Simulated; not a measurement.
Run report: C4H3NS4, molecular dynamics (part 1 of 4)

The run: molecular dynamics of C4H3NS4 (disordered cell, 36 atoms in the cell). Method and program: DFT PBE-D3(BJ), scalar-relativistic, plane waves, PAW, no spin polarisation.

It belongs to a series of runs on one base structure; here: dynamics from the start.

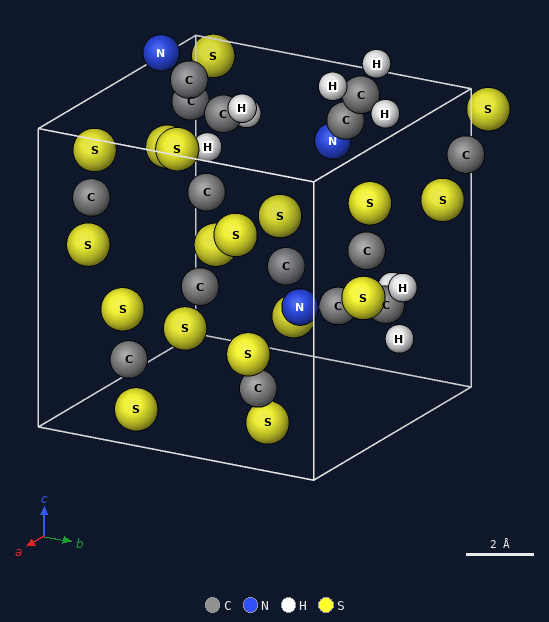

Fig. 1: The starting structure (spheres-only view of the cell of the calculation, seen at an oblique angle).

Results in brief

| quantity | value |
| --- | --- |
| outcome | finished |
| mean temperature over the second half | 897 K |
| trajectory | 150 steps, 75 fs |
| ensemble | nvt_langevin |
| temperature in the input | 1000.0 K |
| time step | 0.5 fs |
| electrons treated | 144 |
| potential energy (free energy of the electrons) (last step) | −15125.5576 eV |
| Fermi energy (last step) | 0.123 eV |
| gap on the k-point mesh (last step) | 3.03 eV |
| largest force (length of the vector) (last step) | 6.356 eV/Å |
| hardware | 1 thread of AMD EPYC (Zen 3), 16 GiB of memory available, shared host |
| wall time | 13 min |
| peak memory | 0.77 GiB |

The k-point mesh may be coarse for a cell of this size, so the results may not be converged. So short a trajectory is not equilibrated. The logged temperature at the start can lie below the typed one, since it is counted over all degrees of freedom.

Input
```yaml
crystal:
  lattice:
    - [9.51337, 0.0, 0.0]
    - [0.0, 9.51337, 0.0]
    - [0.0, 0.0, 9.51337]
  atoms:
    - { symbol: C, position: [0.19679018, 0.7122207, 0.98968812] }
    - { symbol: C, position: [0.14682654, 0.62805462, 0.87273446] }
    - { symbol: "N", position: [0.1076013, 0.55940918, 0.77968562] }
    - { symbol: H, position: [0.28908382, 0.66268252, 1.03787201] }
    - { symbol: H, position: [0.22609321, 0.81795224, 0.954146] }
    - { symbol: H, position: [0.11414024, 0.72170463, 1.06957243] }
    - { symbol: C, position: [0.30092698, 0.27190754, 0.87958027] }
    - { symbol: C, position: [0.30918434, 0.15247505, 0.97548872] }
    - { symbol: "N", position: [0.31662097, 0.05543149, 1.05018111] }
    - { symbol: H, position: [0.34637753, 0.36647082, 0.92942256] }
    - { symbol: H, position: [0.36102898, 0.24886357, 0.78319585] }
    - { symbol: H, position: [0.191356, 0.29415509, 0.85083754] }
    - { symbol: C, position: [0.35479542, 0.89260082, 0.36752142] }
    - { symbol: C, position: [0.45209078, 0.77551842, 0.3727091] }
    - { symbol: "N", position: [0.53065152, 0.68203168, 0.37688204] }
    - { symbol: H, position: [0.24649162, 0.85501263, 0.38792676] }
    - { symbol: H, position: [0.38368977, 0.97132298, 0.44807593] }
    - { symbol: H, position: [0.3566371, 0.94381077, 0.26277207] }
    - { symbol: S, position: [0.92711583, 0.02132788, 0.91233163] }
    - { symbol: C, position: [1.03211061, -0.00089839, 0.78896241] }
    - { symbol: S, position: [1.13911489, -0.02389205, 0.66611896] }
    - { symbol: S, position: [0.01078797, 0.31189568, 0.45336594] }
    - { symbol: C, position: [0.01452999, 0.3367455, 0.29089546] }
    - { symbol: S, position: [0.01415066, 0.36326178, 0.12816815] }
    - { symbol: S, position: [0.69507082, 0.54190817, 0.64490937] }
    - { symbol: C, position: [0.68908051, 0.43293977, 0.76693791] }
    - { symbol: S, position: [0.68126071, 0.32219326, 0.88886861] }
    - { symbol: S, position: [0.76265652, 0.69688267, 0.06516033] }
    - { symbol: C, position: [0.84414453, 0.70943965, 0.20698032] }
    - { symbol: S, position: [0.92626424, 0.72046641, 0.34892812] }
    - { symbol: S, position: [0.3891993, 0.29523113, 0.47250617] }
    - { symbol: C, position: [0.52173041, 0.31384349, 0.37699248] }
    - { symbol: S, position: [0.65342088, 0.33469966, 0.28174512] }
    - { symbol: S, position: [0.53276317, 0.93699803, 0.77111491] }
    - { symbol: C, position: [0.63722121, 0.98476086, 0.65312344] }
    - { symbol: S, position: [0.74130315, 1.03306564, 0.53613485] }
basis:
  ecutwfc: 420.0
kpoints:
  mp_grid: { grid: [1, 1, 1] }
hamiltonian:
  xc: pbe
  dispersion: d3bj
scf:
  occupations: { method: fermi_dirac, width: 0.02 }
  lower_state_search: "off"
md:
  timestep: 0.5
  n_steps: 150
  ensemble: nvt_langevin
  temperature: 1000.0
  initial_velocities: maxwell_boltzmann
  seed: 187262
  friction: 0.02
```

Run as:
```bash
dft run input.yaml --threads 1 --pin off --max-ram 3072MiB --backend cpu --events-out ev --progress --plain --runs-dir out
```

Log
```
Warning: md: disabling space-group detection — thermal motion breaks the input geometry's symmetry, so no spatial operation reduces the k-mesh or symmetrises the density; time reversal is kept, so that k and −k are solved as one point where they differ and the mesh holds both, and exact exchange and, on two spinor components, a DFT+U term hold to it where the run has them: on two components no moment then forms, and a state that bears one, which a typed moment (crystal.atoms[].spin; refused beside efield: under a hybrid functional) reaches, can lie lower, under hf by electronvolts; crystal.symmetry.detect: false (a key that needs symmetry detection or time reversal refuses this as the deck is read) with time_reversal: false beside it drops time reversal too
Engine: dft, x86_64-unknown-linux-gnu
Pseudopotentials: kind: paw
Pseudopotential: C, paw, valence charge 4, recommended cutoff 420 eV (normal), C.paw
Pseudopotential: N, paw, valence charge 5, recommended cutoff 420 eV (normal), N.paw
Pseudopotential: H, paw, valence charge 1, recommended cutoff 420 eV (normal), H.paw
Pseudopotential: S, paw, valence charge 6, recommended cutoff 420 eV (normal), S.paw
Functional definition: PBE
  parameter kappa = 0.804
  parameter beta = 0.06672455060314922
  exchange = pbe_x(kappa = kappa, mu = beta*pi^2/3)
  correlation = pbe_c(beta = beta)
Crystal: 36 atoms, lattice volume = 861.000 Å³
Basis set: ecut = 420 eV, 16831 PW (Γ), exchange–correlation on 128×128×128 points (8 copies of the dense FFT grid, shifted against one another)
Bands: 108, of which v1, the nominal top of the filled ones, is band 72 counted from 1 (71 counted from 0)
Symmetry: 1 space group operations
k-points: 1
Non-local potential: C, projectors of the file, l = 0: 2, l = 1: 2, l = 2: 1
Non-local potential: N, projectors of the file, l = 0: 2, l = 1: 2, l = 2: 1
Non-local potential: H, projectors of the file, l = 0: 2, l = 1: 1
Non-local potential: S, projectors of the file, l = 0: 2, l = 1: 2, l = 2: 2
PAW form: soft (Blöchl's): semilocal exchange-correlation on the pseudo side does not see the compensation charge
PAW one-centre angular grid: C, 110 points (default); XC on 64 Gauss nodes
PAW one-centre angular grid: N, 110 points (default); XC on 64 Gauss nodes
PAW one-centre angular grid: H, 110 points (default); XC on 64 Gauss nodes
PAW one-centre angular grid: S, 110 points (default); XC on 64 Gauss nodes
Initial density: superposition of atomic densities (neutral atoms: chi_scale 0, normalization atom), corrected by the library's trained network
Initial wavefunctions: pseudopotential atomic-orbital guess
Functional: x = pbe(κ = 0.804, μ = 0.2195149727645171), c = pbe(β = 0.06672455060314922)
SCF iter   1: F=—  HF=-15128.243223 eV  |F-HF|=—  |Δ(HF+E_count)|=         —  Δρ=3.02e-3  dr2=2.12e-1  ethr=1.77e-3  ⟨swp⟩=6.0  Hψ=483  notcnv=0  defer=14
preconditioner: auto → Resta (q_TF=auto, 2.025 Å⁻¹)  ε∞=2.7  [insulator: Δε(μ)=3.242 eV  Ē_g=11.592 eV  σ=0.020 eV  W_gap=1.00  n_scr=122 (ndim 8)  ℏωp=15.2 eV  f_vac=0.215  D(μ)=0.00/eV (n_scr^D=0)  ε∞_Penn≈2.7]
SCF iter   2: F=—  HF=-15128.188483 eV  |F-HF|=—  |Δ(HF+E_count)|=   5.47e-2  Δρ=1.73e-3  dr2=5.18e-2  ethr=1.47e-4  ⟨swp⟩=3.0  Hψ=171  notcnv=0  defer=31
SCF iter   3: F=—  HF=-15128.182336 eV  |F-HF|=—  |Δ(HF+E_count)|=   6.15e-3  Δρ=7.55e-4  dr2=1.37e-2  ethr=3.60e-5  ⟨swp⟩=4.0  Hψ=123  notcnv=0  defer=31
SCF iter   4: F=—  HF=-15128.181843 eV  |F-HF|=—  |Δ(HF+E_count)|=   4.93e-4  Δρ=5.05e-4  dr2=5.86e-3  ethr=9.52e-6  ⟨swp⟩=2.0  Hψ=152  notcnv=0  defer=31
SCF iter   5: F=—  HF=-15128.180748 eV  |F-HF|=—  |Δ(HF+E_count)|=   1.09e-3  Δρ=1.82e-4  dr2=4.51e-4  ethr=4.07e-6  ⟨swp⟩=2.0  Hψ=147  notcnv=0  defer=31
SCF iter   6: F=—  HF=-15128.180703 eV  |F-HF|=—  |Δ(HF+E_count)|=   4.58e-5  Δρ=6.95e-5  dr2=7.24e-5  ethr=3.13e-7  ⟨swp⟩=2.0  Hψ=115  notcnv=0  defer=31
SCF iter   7: F=—  HF=-15128.180690 eV  |F-HF|=—  |Δ(HF+E_count)|=   1.27e-5  Δρ=4.27e-5  dr2=2.74e-5  ethr=5.03e-8  ⟨swp⟩=2.0  Hψ=148  notcnv=0  defer=31
SCF iter   8: F=—  HF=-15128.181327 eV  |F-HF|=—  |Δ(HF+E_count)|=   6.37e-4  Δρ=1.50e-5  dr2=2.71e-6  ethr=1.90e-8  ⟨swp⟩=2.0  Hψ=165  notcnv=0  defer=31
SCF iter   9: F=—  HF=-15128.181328 eV  |F-HF|=—  |Δ(HF+E_count)|=   7.07e-7  Δρ=8.66e-6  dr2=9.05e-7  ethr=1.88e-9  ⟨swp⟩=2.0  Hψ=148  notcnv=0  defer=31
SCF iter  10: F=—  HF=-15128.181328 eV  |F-HF|=—  |Δ(HF+E_count)|=   4.08e-8  Δρ=3.20e-6  dr2=1.23e-7  ethr=6.29e-10  ⟨swp⟩=2.0  Hψ=148  notcnv=0  defer=31
SCF iter  11: F=-15128.181328 eV  HF=-15128.181328 eV  |F-HF|=8.01e-9  |Δ(HF+E_count)|=   1.87e-8  Δρ=1.25e-6  dr2=2.24e-8  ethr=2.50e-11  ⟨swp⟩=4.0  Hψ=327  notcnv=0
SCF 1 converged in 11 iterations: F = -15128.181328 eV  dr2 = 2.24e-8
  greatest PAW one-centre occupation: 0.876 electrons in one spin orbital (limit 2), on the S atom at site 24 (counted from 0), in its partial waves of l = 0
md step     0: t =     0.00 fs  T =   972.2 K  F+E_penalty+E_count = -15128.18132773 eV  E_kin = 4.524100 eV  (11 SCF iters)
Initial density: handed on by an earlier stage of this run
Initial wavefunctions: those handed on with the density
iter 1 solved again at ethr=2.76e-5 eV; its pass at ethr=3.10e-3 eV (dr2=3.97e-2 eV) is discarded
SCF iter   1: F=—  HF=-15128.129266 eV  |F-HF|=—  |Δ(HF+E_count)|=         —  Δρ=2.46e-3  dr2=4.22e-2  ethr=2.76e-5  ⟨swp⟩=7.0  Hψ=549  notcnv=0
preconditioner: auto → Resta (q_TF=auto, 2.025 Å⁻¹)  ε∞=2.7  [insulator: Δε(μ)=3.180 eV  Ē_g=11.558 eV  σ=0.020 eV  W_gap=1.00  n_scr=122 (ndim 8)  ℏωp=15.2 eV  f_vac=0.215  D(μ)=0.00/eV (n_scr^D=0)  ε∞_Penn≈2.7]
SCF iter   2: F=—  HF=-15128.119557 eV  |F-HF|=—  |Δ(HF+E_count)|=   9.71e-3  Δρ=1.03e-3  dr2=5.74e-3  ethr=2.76e-5  ⟨swp⟩=3.0  Hψ=206  notcnv=0
SCF iter   3: F=—  HF=-15128.118729 eV  |F-HF|=—  |Δ(HF+E_count)|=   8.29e-4  Δρ=4.74e-4  dr2=1.57e-3  ethr=3.98e-6  ⟨swp⟩=2.0  Hψ=179  notcnv=0
SCF iter   4: F=—  HF=-15128.118528 eV  |F-HF|=—  |Δ(HF+E_count)|=   2.00e-4  Δρ=1.47e-4  dr2=2.08e-4  ethr=1.09e-6  ⟨swp⟩=2.0  Hψ=164  notcnv=0
SCF iter   5: F=—  HF=-15128.118531 eV  |F-HF|=—  |Δ(HF+E_count)|=   2.79e-6  Δρ=5.15e-5  dr2=3.59e-5  ethr=1.44e-7  ⟨swp⟩=2.0  Hψ=168  notcnv=0
SCF iter   6: F=—  HF=-15128.119164 eV  |F-HF|=—  |Δ(HF+E_count)|=   6.33e-4  Δρ=1.65e-5  dr2=3.98e-6  ethr=2.49e-8  ⟨swp⟩=3.0  Hψ=201  notcnv=0
SCF iter   7: F=—  HF=-15128.119166 eV  |F-HF|=—  |Δ(HF+E_count)|=   1.27e-6  Δρ=7.74e-6  dr2=9.01e-7  ethr=2.76e-9  ⟨swp⟩=2.0  Hψ=165  notcnv=0
SCF iter   8: F=—  HF=-15128.119166 eV  |F-HF|=—  |Δ(HF+E_count)|=   1.00e-7  Δρ=5.07e-6  dr2=3.13e-7  ethr=6.26e-10  ⟨swp⟩=2.0  Hψ=166  notcnv=0
SCF iter   9: F=-15128.119166 eV  HF=-15128.119166 eV  |F-HF|=6.93e-9  |Δ(HF+E_count)|=   2.31e-8  Δρ=1.13e-6  dr2=1.92e-8  ethr=2.50e-11  ⟨swp⟩=3.0  Hψ=421  notcnv=0
SCF 2 converged in 9 iterations: F = -15128.119166 eV  dr2 = 1.92e-8
md step     1: t =     0.50 fs  T =   973.9 K  F+E_penalty+E_count = -15128.11916583 eV  E_kin = 4.531850 eV  (9 SCF iters, 3 dispersion substeps)
[... from here on the SCF iterations and repeated set-up lines of each step are left out, up to the last step ...]
md step     2: t =     1.00 fs  T =   930.3 K  F+E_penalty+E_count = -15127.94896162 eV  E_kin = 4.329016 eV  (9 SCF iters, 3 dispersion substeps)
md step     3: t =     1.50 fs  T =   862.2 K  F+E_penalty+E_count = -15127.71975249 eV  E_kin = 4.012018 eV  (9 SCF iters, 3 dispersion substeps)
md step     4: t =     2.00 fs  T =   795.9 K  F+E_penalty+E_count = -15127.48739338 eV  E_kin = 3.703650 eV  (9 SCF iters, 3 dispersion substeps)
md step     5: t =     2.50 fs  T =   780.8 K  F+E_penalty+E_count = -15127.28183105 eV  E_kin = 3.633422 eV  (7 SCF iters, 3 dispersion substeps)
md step     6: t =     3.00 fs  T =   750.1 K  F+E_penalty+E_count = -15127.12316980 eV  E_kin = 3.490606 eV  (7 SCF iters, 3 dispersion substeps)
md step     7: t =     3.50 fs  T =   708.6 K  F+E_penalty+E_count = -15127.02367930 eV  E_kin = 3.297285 eV  (7 SCF iters, 3 dispersion substeps)
md step     8: t =     4.00 fs  T =   688.3 K  F+E_penalty+E_count = -15126.97560165 eV  E_kin = 3.203004 eV  (7 SCF iters, 3 dispersion substeps)
md step     9: t =     4.50 fs  T =   689.8 K  F+E_penalty+E_count = -15126.96930172 eV  E_kin = 3.209772 eV  (6 SCF iters, 3 dispersion substeps)
md step    10: t =     5.00 fs  T =   685.9 K  F+E_penalty+E_count = -15126.99036265 eV  E_kin = 3.191693 eV  (9 SCF iters, 3 dispersion substeps)
md step    11: t =     5.50 fs  T =   682.6 K  F+E_penalty+E_count = -15127.01125524 eV  E_kin = 3.176180 eV  (7 SCF iters, 3 dispersion substeps)
md step    12: t =     6.00 fs  T =   663.3 K  F+E_penalty+E_count = -15127.00851079 eV  E_kin = 3.086519 eV  (7 SCF iters, 3 dispersion substeps)
md step    13: t =     6.50 fs  T =   651.7 K  F+E_penalty+E_count = -15126.96522811 eV  E_kin = 3.032446 eV  (7 SCF iters, 3 dispersion substeps)
md step    14: t =     7.00 fs  T =   635.7 K  F+E_penalty+E_count = -15126.88483383 eV  E_kin = 2.958184 eV  (6 SCF iters, 3 dispersion substeps)
md step    15: t =     7.50 fs  T =   665.6 K  F+E_penalty+E_count = -15126.78533623 eV  E_kin = 3.097458 eV  (7 SCF iters, 3 dispersion substeps)
md step    16: t =     8.00 fs  T =   631.3 K  F+E_penalty+E_count = -15126.69888053 eV  E_kin = 2.937775 eV  (7 SCF iters, 3 dispersion substeps)
md step    17: t =     8.50 fs  T =   646.2 K  F+E_penalty+E_count = -15126.65765227 eV  E_kin = 3.007168 eV  (7 SCF iters, 3 dispersion substeps)
md step    18: t =     9.00 fs  T =   629.3 K  F+E_penalty+E_count = -15126.65361542 eV  E_kin = 2.928313 eV  (7 SCF iters, 3 dispersion substeps)
md step    19: t =     9.50 fs  T =   610.4 K  F+E_penalty+E_count = -15126.68336454 eV  E_kin = 2.840256 eV  (7 SCF iters, 3 dispersion substeps)
md step    20: t =    10.00 fs  T =   622.7 K  F+E_penalty+E_count = -15126.73004614 eV  E_kin = 2.897724 eV  (9 SCF iters, 3 dispersion substeps)
md step    21: t =    10.50 fs  T =   648.0 K  F+E_penalty+E_count = -15126.74979858 eV  E_kin = 3.015279 eV  (7 SCF iters, 3 dispersion substeps)
md step    22: t =    11.00 fs  T =   640.1 K  F+E_penalty+E_count = -15126.72622652 eV  E_kin = 2.978574 eV  (7 SCF iters, 3 dispersion substeps)
md step    23: t =    11.50 fs  T =   605.6 K  F+E_penalty+E_count = -15126.64993859 eV  E_kin = 2.818275 eV  (7 SCF iters, 3 dispersion substeps)
md step    24: t =    12.00 fs  T =   576.9 K  F+E_penalty+E_count = -15126.52842890 eV  E_kin = 2.684477 eV  (7 SCF iters, 3 dispersion substeps)
md step    25: t =    12.50 fs  T =   578.4 K  F+E_penalty+E_count = -15126.39466397 eV  E_kin = 2.691692 eV  (7 SCF iters, 3 dispersion substeps)
md step    26: t =    13.00 fs  T =   559.0 K  F+E_penalty+E_count = -15126.27753639 eV  E_kin = 2.601044 eV  (6 SCF iters, 3 dispersion substeps)
md step    27: t =    13.50 fs  T =   527.5 K  F+E_penalty+E_count = -15126.18793395 eV  E_kin = 2.454541 eV  (7 SCF iters, 3 dispersion substeps)
md step    28: t =    14.00 fs  T =   544.7 K  F+E_penalty+E_count = -15126.12201975 eV  E_kin = 2.534509 eV  (7 SCF iters, 3 dispersion substeps)
md step    29: t =    14.50 fs  T =   543.0 K  F+E_penalty+E_count = -15126.08496299 eV  E_kin = 2.526736 eV  (7 SCF iters, 3 dispersion substeps)
md step    30: t =    15.00 fs  T =   547.4 K  F+E_penalty+E_count = -15126.09574748 eV  E_kin = 2.547208 eV  (9 SCF iters, 3 dispersion substeps)
md step    31: t =    15.50 fs  T =   585.0 K  F+E_penalty+E_count = -15126.15106811 eV  E_kin = 2.722043 eV  (7 SCF iters, 3 dispersion substeps)
md step    32: t =    16.00 fs  T =   583.3 K  F+E_penalty+E_count = -15126.23234156 eV  E_kin = 2.714115 eV  (7 SCF iters, 3 dispersion substeps)
md step    33: t =    16.50 fs  T =   592.1 K  F+E_penalty+E_count = -15126.32770753 eV  E_kin = 2.755045 eV  (7 SCF iters, 3 dispersion substeps)
md step    34: t =    17.00 fs  T =   611.7 K  F+E_penalty+E_count = -15126.42081873 eV  E_kin = 2.846318 eV  (7 SCF iters, 3 dispersion substeps)
md step    35: t =    17.50 fs  T =   642.7 K  F+E_penalty+E_count = -15126.49774452 eV  E_kin = 2.990891 eV  (7 SCF iters, 3 dispersion substeps)
md step    36: t =    18.00 fs  T =   650.7 K  F+E_penalty+E_count = -15126.53417786 eV  E_kin = 3.027881 eV  (7 SCF iters, 3 dispersion substeps)
md step    37: t =    18.50 fs  T =   660.8 K  F+E_penalty+E_count = -15126.50514057 eV  E_kin = 3.074989 eV  (7 SCF iters, 3 dispersion substeps)
md step    38: t =    19.00 fs  T =   621.6 K  F+E_penalty+E_count = -15126.42492824 eV  E_kin = 2.892539 eV  (7 SCF iters, 3 dispersion substeps)
md step    39: t =    19.50 fs  T =   591.4 K  F+E_penalty+E_count = -15126.33931485 eV  E_kin = 2.752038 eV  (7 SCF iters, 3 dispersion substeps)
md step    40: t =    20.00 fs  T =   573.2 K  F+E_penalty+E_count = -15126.30034342 eV  E_kin = 2.667390 eV  (9 SCF iters, 3 dispersion substeps)
md step    41: t =    20.50 fs  T =   568.1 K  F+E_penalty+E_count = -15126.31844744 eV  E_kin = 2.643370 eV  (6 SCF iters, 3 dispersion substeps)
md step    42: t =    21.00 fs  T =   589.6 K  F+E_penalty+E_count = -15126.38195185 eV  E_kin = 2.743723 eV  (7 SCF iters, 3 dispersion substeps)
md step    43: t =    21.50 fs  T =   593.1 K  F+E_penalty+E_count = -15126.46836654 eV  E_kin = 2.760124 eV  (7 SCF iters, 3 dispersion substeps)
md step    44: t =    22.00 fs  T =   653.0 K  F+E_penalty+E_count = -15126.53938054 eV  E_kin = 3.038706 eV  (7 SCF iters, 3 dispersion substeps)
md step    45: t =    22.50 fs  T =   668.9 K  F+E_penalty+E_count = -15126.56352070 eV  E_kin = 3.112432 eV  (7 SCF iters, 3 dispersion substeps)
md step    46: t =    23.00 fs  T =   684.7 K  F+E_penalty+E_count = -15126.53345563 eV  E_kin = 3.186036 eV  (7 SCF iters, 3 dispersion substeps)
md step    47: t =    23.50 fs  T =   690.4 K  F+E_penalty+E_count = -15126.46221032 eV  E_kin = 3.212747 eV  (6 SCF iters, 3 dispersion substeps)
md step    48: t =    24.00 fs  T =   689.4 K  F+E_penalty+E_count = -15126.37300597 eV  E_kin = 3.208144 eV  (7 SCF iters, 3 dispersion substeps)
md step    49: t =    24.50 fs  T =   653.0 K  F+E_penalty+E_count = -15126.29527317 eV  E_kin = 3.038650 eV  (7 SCF iters, 3 dispersion substeps)
md step    50: t =    25.00 fs  T =   664.9 K  F+E_penalty+E_count = -15126.24111527 eV  E_kin = 3.094195 eV  (9 SCF iters, 3 dispersion substeps)
md step    51: t =    25.50 fs  T =   660.1 K  F+E_penalty+E_count = -15126.21155566 eV  E_kin = 3.071503 eV  (7 SCF iters, 3 dispersion substeps)
md step    52: t =    26.00 fs  T =   637.4 K  F+E_penalty+E_count = -15126.21077808 eV  E_kin = 2.966104 eV  (7 SCF iters, 3 dispersion substeps)
md step    53: t =    26.50 fs  T =   657.5 K  F+E_penalty+E_count = -15126.24058268 eV  E_kin = 3.059411 eV  (7 SCF iters, 3 dispersion substeps)
md step    54: t =    27.00 fs  T =   662.2 K  F+E_penalty+E_count = -15126.29191268 eV  E_kin = 3.081348 eV  (7 SCF iters, 3 dispersion substeps)
md step    55: t =    27.50 fs  T =   675.4 K  F+E_penalty+E_count = -15126.35221128 eV  E_kin = 3.142923 eV  (6 SCF iters, 3 dispersion substeps)
md step    56: t =    28.00 fs  T =   702.8 K  F+E_penalty+E_count = -15126.41037895 eV  E_kin = 3.270556 eV  (6 SCF iters, 3 dispersion substeps)
md step    57: t =    28.50 fs  T =   675.1 K  F+E_penalty+E_count = -15126.44733053 eV  E_kin = 3.141532 eV  (7 SCF iters, 3 dispersion substeps)
md step    58: t =    29.00 fs  T =   681.7 K  F+E_penalty+E_count = -15126.45453017 eV  E_kin = 3.172015 eV  (7 SCF iters, 3 dispersion substeps)
md step    59: t =    29.50 fs  T =   691.7 K  F+E_penalty+E_count = -15126.43789902 eV  E_kin = 3.218841 eV  (7 SCF iters, 3 dispersion substeps)
md step    60: t =    30.00 fs  T =   700.4 K  F+E_penalty+E_count = -15126.40478236 eV  E_kin = 3.259042 eV  (9 SCF iters, 3 dispersion substeps)
md step    61: t =    30.50 fs  T =   694.3 K  F+E_penalty+E_count = -15126.35697882 eV  E_kin = 3.230876 eV  (7 SCF iters, 3 dispersion substeps)
md step    62: t =    31.00 fs  T =   711.6 K  F+E_penalty+E_count = -15126.30377501 eV  E_kin = 3.311316 eV  (7 SCF iters, 3 dispersion substeps)
md step    63: t =    31.50 fs  T =   681.3 K  F+E_penalty+E_count = -15126.27866228 eV  E_kin = 3.170125 eV  (7 SCF iters, 3 dispersion substeps)
md step    64: t =    32.00 fs  T =   699.9 K  F+E_penalty+E_count = -15126.31949977 eV  E_kin = 3.257062 eV  (7 SCF iters, 3 dispersion substeps)
automatic band count: iteration 1 solves 83 bands in place of 108: the levels show a gap, and the empty bands left out lie too high to hold charge; the band table lists the bands solved (type scf.n_extra_bands for more)
preconditioner: auto → Resta (q_TF=auto, 2.025 Å⁻¹)  ε∞=3.6  [insulator: Δε(μ)=2.980 eV  Ē_g=9.338 eV  σ=0.020 eV  W_gap=1.00  n_scr=122 (ndim 8)  ℏωp=15.2 eV  f_vac=0.217  D(μ)=0.00/eV (n_scr^D=0)  ε∞_Penn≈3.6]
md step    65: t =    32.50 fs  T =   725.4 K  F+E_penalty+E_count = -15126.40637251 eV  E_kin = 3.375524 eV  (6 SCF iters, 3 dispersion substeps)
```
